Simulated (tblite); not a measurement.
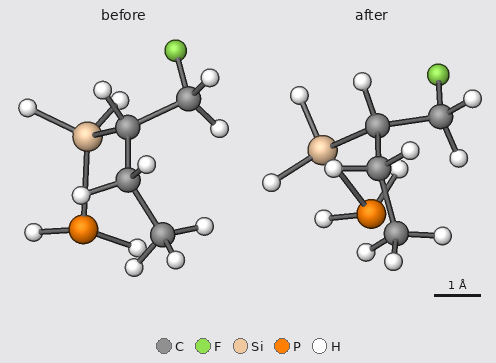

The structure of C₄H₁₂FPSi before (left) and after (right) a relaxation, at one scale.

Style: ball-and-stick. Shown from a free direction.

All numbers below come from GFN2-xTB geometry optimisation, gas phase in tblite 0.8.0. 

Question: Summarise the run.

Answer: The energy falls by 28.0 kcal/mol in 208 geometry steps. The atom that moves furthest after the best rigid fit is an H atom (1.84 Å). Largest moves by element: H 1.84 Å, P 1.06 Å, F 0.81 Å, C 0.53 Å, Si 0.44 Å. Some distances before and after: H–P 1.467 → 1.384 Å, C–Si 1.841 → 1.921 Å, P–Si 2.178 → 2.240 Å, C–C 1.476 → 1.530 Å. Bond angles that change, for instance: Si–P–H 113.7° → 95.5°, H–P–H 105.7° → 92.5°, Si–P–H 107.5° → 94.7°. Among other motions, groups turn about C–Si by about 70°, C–C by about 30°. Cost: 2.9 s on 1 thread of Arm Neoverse N1, with other jobs on the host.
